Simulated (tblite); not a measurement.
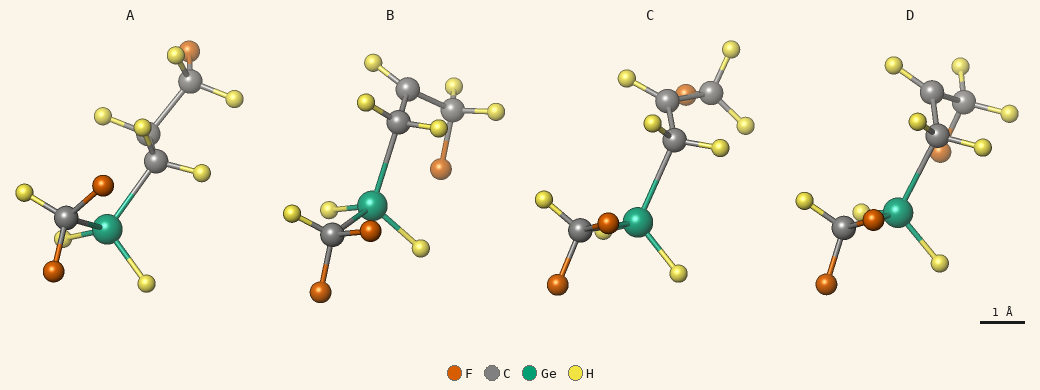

4 geometries from one relaxation of C$_{4}$H$_{8}$F$_{3}$Ge (multiplicity 2), in shuffled order. Style: ball-and-stick. Shown from a free direction.

Theory: tblite, GFN2-xTB geometry optimisation, gas phase. 

**Order the frames from highest to lowest energy.**

A, C, D, B. They are steps 0, 79, 140, 212, at +137.4 kJ/mol, +25.6 kJ/mol, +10.4 kJ/mol relative to the last. After 212 geometry steps the energy has fallen by 137.4 kJ/mol. The largest move after the best rigid fit is that of an F atom, 2.77 Å. Largest moves by element: F 2.77 Å, H 2.24 Å, C 1.24 Å, Ge 0.56 Å. Some distances before and after: C–Ge 1.940 → 2.055 Å, C–C 1.533 → 1.449 Å, C–Ge 1.946 → 2.028 Å, C–C 1.552 → 1.470 Å. Bond angles that change, for instance: C–C–C 102.9° → 117.6°, C–C–H 106.0° → 119.6°, C–C–H 107.3° → 118.5°. Among other motions, groups turn about C–Ge by about 30°, C–Ge by about 20°. Cost: 1.3 s on 1 thread of Arm Neoverse V2, with other jobs on the host.
